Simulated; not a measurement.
# Geometry relaxation, with input and output: ThSb

- system: ThSb (P4₂/mmc, 4 atoms in the cell)
- method: DFT PBEsol, scalar-relativistic, plane waves, PAW, no spin polarisation

The structure was built on a prototype by a generator; it need not be a known phase.

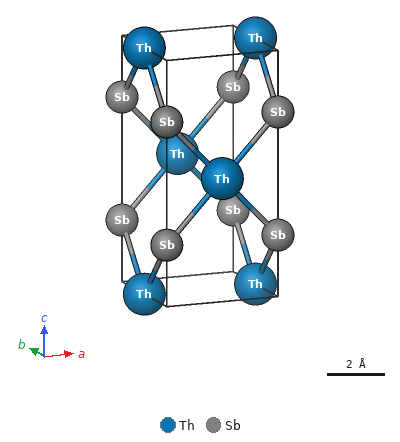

Figure 1. The input geometry (ball-and-stick view of the cell of the calculation, seen slightly off an axis). Near neighbours in the crystal (not all of them lie inside the picture): Th has 4 Sb at 3.07 Å; Sb has 4 Th at 3.07 Å.

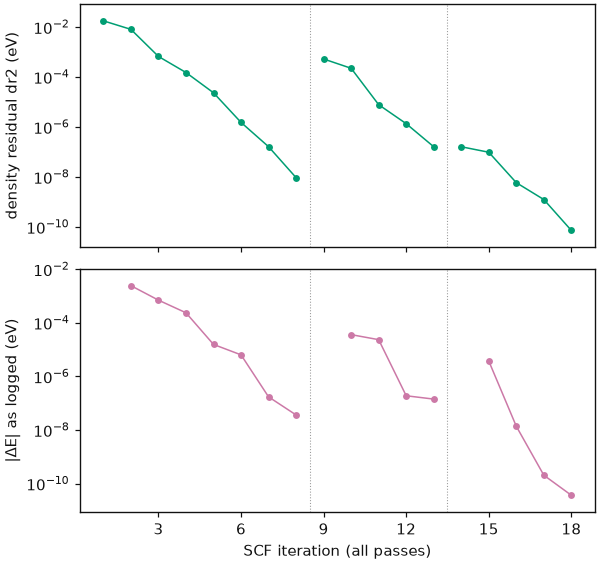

Figure 2. Convergence of the self-consistent field: density residual dr2 and size of the energy change against the SCF iteration. The dotted lines part the SCF passes of the relaxation: geometry steps, rejected trials and re-solves on a re-selected basis. The passes take 8, 5 and 5 iterations.

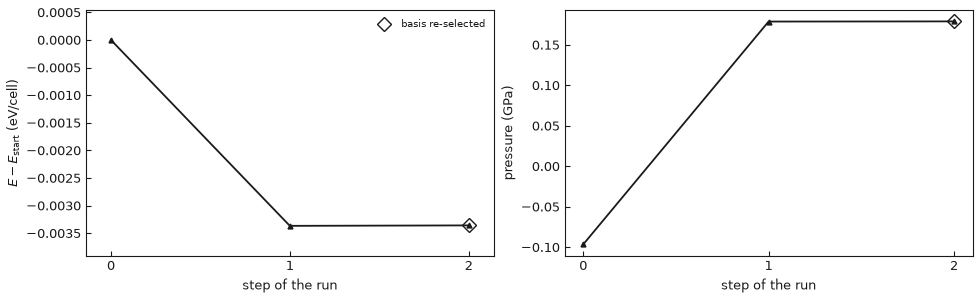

Figure 3. Progress of the relaxation, step by step (the first geometry is step 0 here and step 1 in the log).

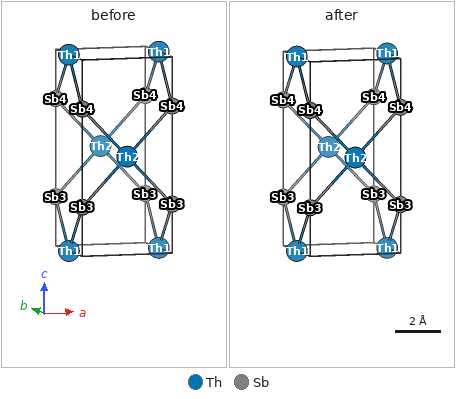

Figure 4. Before (left) and after (right) the relaxation, at one scale (ball-and-stick view of the cell of the calculation, seen slightly off an axis). Over 1 geometry step the energy falls by 3.4 meV per cell of the calculation. All forces vanish by symmetry, so only the cell relaxes. The pressure goes from −0.10 to 0.18 GPa. The atoms keep their places relative to the cell (all moves are under 0.005 Å). The drawn cell changes at constant volume: a = b 4.222 → 4.242 Å (+0.5 %), c 8.901 → 8.817 Å (−0.9 %). Distances before and after: Th1–Sb3 3.067 → 3.059 Å. The space group stays P4_2/mmc (No. 131). A last SCF at the same geometry on a re-selected plane-wave basis shifts the energy by +0.0 meV per cell of the calculation. (Atoms are counted from 1 in the order of the input.)

These pictures come from the run below.

**Input**
```yaml
crystal:
  lattice:
    - [4.2216519756, 0.0, 0.0]
    - [0.0, 4.2216519756, 0.0]
    - [0.0, 0.0, 8.9006376463]
  atoms:
    - { symbol: Th, position: [0.0, 0.5, 0.0] }
    - { symbol: Th, position: [0.5, 0.0, 0.5] }
    - { symbol: Sb, position: [0.0, 0.0, 0.25] }
    - { symbol: Sb, position: [0.0, 0.0, 0.75] }
basis:
  ecutwfc: 420
  ecutrho_ratio: 4
kpoints:
  mp_grid: { grid: [8, 8, 4] }
hamiltonian:
  xc: pbesol
scf:
  occupations: { method: gaussian, width: 0.05 }
output:
  forces: true
  stress: true
  eigenvalues: true
relax:
  f_tol: 0.01
  max_steps: 40
  cell: { stress_tol: 0.1, fix: [volume] }
```

Run as:
```bash
dft run input.yaml --threads 4 --pin off --max-ram 4096MiB --backend cpu --events-out ev --progress --plain --runs-dir out
```

**Log**
```
Engine: dft, aarch64-unknown-linux-gnu
Pseudopotentials: kind: paw
Pseudopotential: Th, paw, valence charge 12, recommended cutoff 420 eV (normal), Th.paw
Pseudopotential: Sb, paw, valence charge 15, recommended cutoff 420 eV (normal), Sb.paw
Functional definition: PBEsol
  exchange = pbesol_x
  correlation = pbesol_c
Crystal: 4 atoms, lattice volume = 158.630 Å³
Basis set: ecut = 420 eV, 3065 PW (Γ), exchange–correlation on 60×60×120 points (8 copies of the dense FFT grid, shifted against one another)
Bands: 33, of which v1, the nominal top of the filled ones, is band 27 counted from 1 (26 counted from 0)
Symmetry: 16 space group operations
Space group: P42/mmc (ITA 131), of the structure as read, at distance tolerance 5.4e-5 Å
k-points: 45 of 256
Non-local potential: Th, projectors of the file, l = 0: 3, l = 1: 2, l = 2: 2, l = 3: 3
Non-local potential: Sb, projectors of the file, l = 0: 2, l = 1: 2, l = 2: 2, l = 3: 2
PAW form: soft (Blöchl's): semilocal exchange-correlation on the pseudo side does not see the compensation charge
PAW frozen core: Th, regenerated for the run's functional, and the local potential with it (the file was generated under x = pbe(κ = 0.804, μ = 0.2195149727645171), c = pbe(β = 0.06672455060314922))
PAW frozen core: Sb, regenerated for the run's functional, and the local potential with it (the file was generated under x = pbe(κ = 0.804, μ = 0.2195149727645171), c = pbe(β = 0.06672455060314922))
PAW one-centre angular grid: Th, 590 points (default); XC on 64 Gauss nodes
PAW one-centre angular grid: Sb, 590 points (default); XC on 64 Gauss nodes
Initial density: superposition of atomic densities (neutral atoms: chi_scale 0, normalization atom), corrected by the library's trained network
Initial wavefunctions: pseudopotential atomic-orbital guess
Functional: x = pbesol(κ = 0.804, μ = 0.12345679012345678), c = pbesol(β = 0.046)
SCF iter   1: F=—  HF=-38928.002193 eV  |F-HF|=—  |Δ(HF+E_count)|=         —  Δρ=3.05e-3  dr2=1.77e-2  ethr=1.77e-3  ⟨swp⟩=7.4  Hψ=6927  notcnv=0
preconditioner: auto → Kerker (q_TF=auto, 2.280 Å⁻¹)  [metal: Δε(μ)=0.015 eV  Ē_g=4.281 eV  σ=0.050 eV  W_gap=0.16  n_scr=38 (ndim 8)  ℏωp=12.5 eV  f_vac=0.000  D(μ)=3.13/eV (n_scr^D=16)]
SCF iter   2: F=—  HF=-38927.999757 eV  |F-HF|=—  |Δ(HF+E_count)|=   2.44e-3  Δρ=1.96e-3  dr2=8.06e-3  ethr=3.28e-5  ⟨swp⟩=2.7  Hψ=3059  notcnv=0  defer=13
SCF iter   3: F=—  HF=-38927.999055 eV  |F-HF|=—  |Δ(HF+E_count)|=   7.02e-4  Δρ=7.09e-4  dr2=6.65e-4  ethr=1.49e-5  ⟨swp⟩=2.2  Hψ=2670  notcnv=0  defer=13
SCF iter   4: F=—  HF=-38927.998819 eV  |F-HF|=—  |Δ(HF+E_count)|=   2.37e-4  Δρ=1.98e-4  dr2=1.51e-4  ethr=1.23e-6  ⟨swp⟩=2.0  Hψ=2541  notcnv=0  defer=13
SCF iter   5: F=—  HF=-38927.998803 eV  |F-HF|=—  |Δ(HF+E_count)|=   1.56e-5  Δρ=8.11e-5  dr2=2.33e-5  ethr=2.79e-7  ⟨swp⟩=2.0  Hψ=1682  notcnv=0  defer=13
SCF iter   6: F=—  HF=-38927.998797 eV  |F-HF|=—  |Δ(HF+E_count)|=   6.37e-6  Δρ=2.86e-5  dr2=1.52e-6  ethr=4.32e-8  ⟨swp⟩=2.1  Hψ=2560  notcnv=0  defer=35
SCF iter   7: F=—  HF=-38927.998797 eV  |F-HF|=—  |Δ(HF+E_count)|=   1.72e-7  Δρ=9.43e-6  dr2=1.62e-7  ethr=2.82e-9  ⟨swp⟩=2.9  Hψ=2637  notcnv=0  defer=36
SCF iter   8: F=-38927.998797 eV  HF=-38927.998797 eV  |F-HF|=1.32e-9  |Δ(HF+E_count)|=   3.63e-8  Δρ=1.62e-6  dr2=9.33e-9  ethr=1.85e-10  ⟨swp⟩=13.2  Hψ=7383  notcnv=0
SCF 1 converged in 8 iterations: F = -38927.998797 eV  dr2 = 9.33e-9
  greatest PAW one-centre occupation: 0.996 electrons in one spin orbital (limit 2), on the Sb atom at site 3 (counted from 0), in its partial waves of l = 2
relax step   1: F+E_penalty+E_count = -38927.99879665 eV  Δ(F+E_penalty+E_count) = +0.000e0 eV  max|allowed force component| = 2.082e-17 eV/Å  Δτ_max = 0.0000 Å  P = -0.097 GPa  Ω = 158.630 Å³  fix = [volume]  reactions: volume -0.097 GPa  (8 SCF iters, dr2 threshold 1.00e-7 eV, accepted)
Basis set: ecut = 420 eV, 3077 PW (Γ), exchange–correlation on 60×60×120 points (8 copies of the dense FFT grid, shifted against one another)
Initial density: handed on by an earlier stage of this run
Initial wavefunctions: those handed on with the density
iter 1 solved again at ethr=7.99e-7 eV; its pass at ethr=3.10e-3 eV (dr2=4.31e-4 eV) is discarded
SCF iter   1: F=—  HF=-38928.002223 eV  |F-HF|=—  |Δ(HF+E_count)|=         —  Δρ=5.53e-4  dr2=5.26e-4  ethr=7.99e-7  ⟨swp⟩=3.2  Hψ=11213  notcnv=0
preconditioner: auto → Kerker (q_TF=auto, 2.280 Å⁻¹)  [metal: Δε(μ)=0.010 eV  Ē_g=4.317 eV  σ=0.050 eV  W_gap=0.12  n_scr=38 (ndim 8)  ℏωp=12.5 eV  f_vac=0.000  D(μ)=2.79/eV (n_scr^D=16)]
SCF iter   2: F=—  HF=-38928.002186 eV  |F-HF|=—  |Δ(HF+E_count)|=   3.62e-5  Δρ=3.40e-4  dr2=2.23e-4  ethr=7.99e-7  ⟨swp⟩=1.0  Hψ=1485  notcnv=0
SCF iter   3: F=—  HF=-38928.002163 eV  |F-HF|=—  |Δ(HF+E_count)|=   2.35e-5  Δρ=5.41e-5  dr2=7.78e-6  ethr=4.12e-7  ⟨swp⟩=2.0  Hψ=1813  notcnv=0
SCF iter   4: F=—  HF=-38928.002163 eV  |F-HF|=—  |Δ(HF+E_count)|=   1.89e-7  Δρ=1.75e-5  dr2=1.35e-6  ethr=1.44e-8  ⟨swp⟩=2.1  Hψ=1931  notcnv=0
SCF iter   5: F=-38928.002163 eV  HF=-38928.002163 eV  |F-HF|=9.39e-9  |Δ(HF+E_count)|=   1.42e-7  Δρ=6.98e-6  dr2=1.61e-7  ethr=7.33e-10  ⟨swp⟩=9.6  Hψ=7728  notcnv=0
SCF 2 converged in 5 iterations: F = -38928.002163 eV  dr2 = 1.61e-7
relax step   2: F+E_penalty+E_count = -38928.00216284 eV  Δ(F+E_penalty+E_count) = -3.366e-3 eV  max|allowed force component| = 2.465e-30 eV/Å  Δτ_max = 0.0000 Å  P = +0.179 GPa  Ω = 158.630 Å³  energy of the carried Pulay correction = -2.827e-6 eV  fix = [volume]  reactions: volume +0.179 GPa  (5 SCF iters, dr2 threshold 3.96e-7 eV, accepted)
Initial wavefunctions: pseudopotential atomic-orbital guess (no wavefunctions were taken with the density)
iter 1 solved again at ethr=3.57e-7 eV; its pass at ethr=3.10e-3 eV (dr2=1.93e-4 eV) is discarded
SCF iter   1: F=—  HF=-38928.002159 eV  |F-HF|=—  |Δ(HF+E_count)|=         —  Δρ=9.05e-6  dr2=1.61e-7  ethr=3.57e-7  ⟨swp⟩=4.8  Hψ=11869  notcnv=0
eigensolver tolerance schedule: the retry pair's looser diagonalisation over-reported the residual by 1193.86 of it (diagonalisation noise at 0.16 of the residual, at the tolerance the schedule requests for it); recorded, not acted on — ethr = c·dr2/N_el stays at c = 1.0e-1
preconditioner: auto → Kerker (q_TF=auto, 2.280 Å⁻¹)  [metal: Δε(μ)=0.015 eV  Ē_g=4.318 eV  σ=0.050 eV  W_gap=0.17  n_scr=38 (ndim 8)  ℏωp=12.5 eV  f_vac=0.000  D(μ)=2.81/eV (n_scr^D=16)]
SCF iter   2: F=—  HF=-38928.002155 eV  |F-HF|=—  |Δ(HF+E_count)|=   3.73e-6  Δρ=5.98e-6  dr2=9.71e-8  ethr=2.99e-10  ⟨swp⟩=3.0  Hψ=2945  notcnv=0
SCF iter   3: F=—  HF=-38928.002155 eV  |F-HF|=—  |Δ(HF+E_count)|=   1.37e-8  Δρ=2.06e-6  dr2=5.86e-9  ethr=1.80e-10  ⟨swp⟩=2.0  Hψ=1808  notcnv=0
SCF iter   4: F=—  HF=-38928.002155 eV  |F-HF|=—  |Δ(HF+E_count)|=  2.04e-10  Δρ=8.01e-7  dr2=1.24e-9  ethr=1.09e-11  ⟨swp⟩=2.8  Hψ=2282  notcnv=0
SCF iter   5: F=-38928.002155 eV  HF=-38928.002155 eV  |F-HF|=7.28e-12  |Δ(HF+E_count)|=  3.64e-11  Δρ=1.97e-7  dr2=7.17e-11  ethr=1.00e-12  ⟨swp⟩=7.4  Hψ=7237  notcnv=0
SCF 3 converged in 5 iterations: F = -38928.002155 eV  dr2 = 7.17e-11
relax step   3: F+E_penalty+E_count = -38928.00215525 eV  Δ(F+E_penalty+E_count) = +7.589e-6 eV  max|allowed force component| = 2.317e-30 eV/Å  Δτ_max = 0.0000 Å  P = +0.179 GPa  Ω = 158.630 Å³  fix = [volume]  reactions: volume +0.179 GPa  stress off target by 9.29e-2 GPa on what of the cell is left free  SCF on the basis re-selected at this cell (its energy is not comparable with the rows above)  (5 SCF iters)
basis re-selected at this cell: Δ(F+E_penalty+E_count) = +7.589e-6 eV, ΔP = +0.000 GPa vs the last step (what re-selecting the basis moved, of the pressure what is left beyond the Pulay correction that the steps carried, after the strain that the cell walked since its last selection, with what the two solves' SCF thresholds leave and, on support functions, any second-order correction that the steps lacked; it is no measure of the basis error at this ecutwfc). This SCF's stress stands 9.29e-2 GPa from its target on what of the cell is left free (relax.cell.stress_tol is 1.00e-1 GPa) and its largest allowed force component is 2.32e-30 eV/Å (relax.f_tol is 1.00e-2 eV/Å): within both
SCF converged after 5 iterations
Free energy (F): -38928.002155 eV
Harris-Foulkes:  -38928.002155 eV  (|F-HF|=7.28e-12)
Internal energy: -38927.998646 eV  (E = F + TS)
E sigma→0 (E₀):  -38928.000400 eV
Entropy (-TS):   -0.003510 eV (-0.877 meV/atom)
Fermi energy:    9.417626 eV
--- Per-component energies (eV) ---
  E_band       = -497.201474
  E_kinetic    = 863.985977
  E_local      = -4832.547212  (includes V_loc(G=0)·N_el)
  E_nonlocal   = 1051.417745
  E_hartree    = 2026.856765
  E_xc         = -1043.765786
  E_vxc        = -544.841095  (∫ρ·V_xc dr)
  E_paw        = -32750.260623  (= ΣΔE_a)
  E_vpaw       = -1088.930132  (= ΣTr[D̂ρ^β])
  E_aug_tail   = -0.000005  (compensation charges beyond the density's cutoff)
  E_ewald      = -4244.623877
  E_core_change = 0.938371  (= ΣΔE_core)
  E_smearing   = -0.003510  (= −TS)
  E_closure    = -0.000000  (closes the sum)
  Σ components = -38928.002155   (vs F -38928.002155, Δ=0.00e0)
--- Forces (eV/Å), atoms counted from 1 ---
  atom   1  Th    -0.00000000     0.00000000     0.00000000
  atom   2  Th     0.00000000     0.00000000     0.00000000
  atom   3  Sb     0.00000000     0.00000000     0.00000000
  atom   4  Sb     0.00000000     0.00000000     0.00000000
  max |Σ_I F_I| component: 3.35e-30 eV/Å
--- Stress (GPa, compression-positive) ---
        0.225422       0.000000       0.000000
        0.000000       0.225422       0.000000
        0.000000       0.000000       0.086039
  P = ⅓ Tr σ = 0.1790 GPa (1.790 kbar)
--- Band table (eV; the first three rows and the last of 45) ---
  k-point 0: bands = ["-30.9397", "-30.9380", "-18.7389", "-18.7389", "-18.7364", "-18.7328", "-18.7328", "-18.7301", "-18.7139", "-18.7139", "-18.7077", "-18.7041", "-9.0605", "-8.8561", "-8.6781", "-8.6781", "-8.6280", "-8.6280", "-0.3681", "1.1148", "4.9219", "7.5999", "7.5999", "7.9922", "8.2957", "8.4538", "8.6479", "8.8615", "8.8615", "10.2486", "10.4075", "10.5826", "10.8032"]
  k-point 1: bands = ["-30.9394", "-30.9383", "-18.7386", "-18.7386", "-18.7355", "-18.7332", "-18.7332", "-18.7311", "-18.7139", "-18.7139", "-18.7071", "-18.7045", "-9.0318", "-8.8874", "-8.6755", "-8.6755", "-8.6306", "-8.6306", "-0.1976", "0.8243", "5.3397", "7.3773", "7.6597", "7.6597", "8.0941", "8.4059", "8.7491", "8.7491", "9.2893", "9.9014", "10.5790", "10.7437", "10.7997"]
  k-point 2: bands = ["-30.9389", "-30.9389", "-18.7382", "-18.7382", "-18.7336", "-18.7336", "-18.7333", "-18.7333", "-18.7139", "-18.7139", "-18.7058", "-18.7058", "-8.9609", "-8.9609", "-8.6726", "-8.6726", "-8.6336", "-8.6336", "0.2603", "0.2603", "6.2861", "6.2861", "7.7322", "7.7322", "8.2549", "8.2549", "8.6261", "8.6261", "9.6812", "9.6812", "10.6406", "10.6406", "10.7916"]
  k-point 44: bands = ["-30.9229", "-30.9229", "-18.7403", "-18.7403", "-18.7292", "-18.7292", "-18.7242", "-18.7242", "-18.7170", "-18.7170", "-18.7048", "-18.7048", "-9.0392", "-9.0392", "-8.8564", "-8.8564", "-8.8163", "-8.8163", "0.9463", "0.9463", "6.4070", "6.4070", "6.8111", "6.8111", "7.6162", "7.6162", "9.2919", "9.2919", "10.4970", "10.4970", "10.5678", "10.5678", "10.7057"]
--- Relaxed structure (2 steps of the walk, 2 accepted, 1 SCFs on fresh bases) ---
  F+E_penalty+E_count = -38928.00215525 eV   max|allowed force component| = 2.317e-30 eV/Å   (the final SCF, on the basis selected at the relaxed cell)
  cell:  # Å, volume = 158.6302 Å³
    - [4.241511475671019, -1.5019688349549765e-34, 0.0]
    - [-1.5019688349549765e-34, 4.241511475671019, 0.0]
    - [0.0, 0.0, 8.817484082223471]
  atoms:
    - { symbol: Th, position: [-2.2275533039981937e-36, 0.5, 0.0] }
    - { symbol: Th, position: [0.5, -1.7820426431985454e-37, 0.5] }
    - { symbol: Sb, position: [6.237149251194953e-37, -1.782042643198558e-37, 0.25] }
    - { symbol: Sb, position: [6.237149251194953e-37, -1.782042643198558e-37, 0.7500000000000002] }
```

**Trajectory as extended XYZ (Å, eV, eV/Å), 3 frames, from step=1 to step=3**
```
4
Lattice="4.2217 0.0000 0.0000 0.0000 4.2217 0.0000 0.0000 0.0000 8.9006" Properties=species:S:1:pos:R:3:forces:R:3 step=1 energy=-38927.99880 pressure_GPa=-0.10
Th    0.0000    2.1108    0.0000    0.0000   0.0000   0.0000
Th    2.1108    0.0000    4.4503    0.0000   0.0000   0.0000
Sb    0.0000    0.0000    2.2252    0.0000   0.0000   0.0000
Sb    0.0000    0.0000    6.6755    0.0000   0.0000   0.0000
4
Lattice="4.2415 0.0000 0.0000 0.0000 4.2415 0.0000 0.0000 0.0000 8.8175" Properties=species:S:1:pos:R:3:forces:R:3 step=2 energy=-38928.00216 pressure_GPa=0.18
Th    0.0000    2.1208    0.0000    0.0000   0.0000   0.0000
Th    2.1208    0.0000    4.4087    0.0000   0.0000   0.0000
Sb    0.0000    0.0000    2.2044    0.0000   0.0000   0.0000
Sb    0.0000    0.0000    6.6131    0.0000   0.0000   0.0000
4
Lattice="4.2415 0.0000 0.0000 0.0000 4.2415 0.0000 0.0000 0.0000 8.8175" Properties=species:S:1:pos:R:3:forces:R:3 step=3 energy=-38928.00216 pressure_GPa=0.18
Th    0.0000    2.1208    0.0000    0.0000   0.0000   0.0000
Th    2.1208    0.0000    4.4087    0.0000   0.0000   0.0000
Sb    0.0000    0.0000    2.2044    0.0000   0.0000   0.0000
Sb    0.0000    0.0000    6.6131    0.0000   0.0000   0.0000
```

**Key numbers**

- outcome: converged
- space group (tolerance 0.01 Å): P4₂/mmc (131)
- electrons treated: 54
- free energy: −38928.0022 eV
- Fermi energy: 9.418 eV
- gap on the k-point mesh: none (metallic)
- pressure: 0.18 GPa
- final volume: 158.63 Å³
- largest force (length of the vector) at the end: under 0.001 eV/Å
- final cell: a = 4.242 Å, b = 4.242 Å, c = 8.817 Å, α = 90.00°, β = 90.00°, γ = 90.00°
- hardware: 4 threads of Arm Neoverse N1, 98 GiB of memory available, shared host
- wall time: 25 s (CPU time 95 s)
- peak memory: 0.6 GiB

Spin–orbit coupling is left out, which matters for Th.
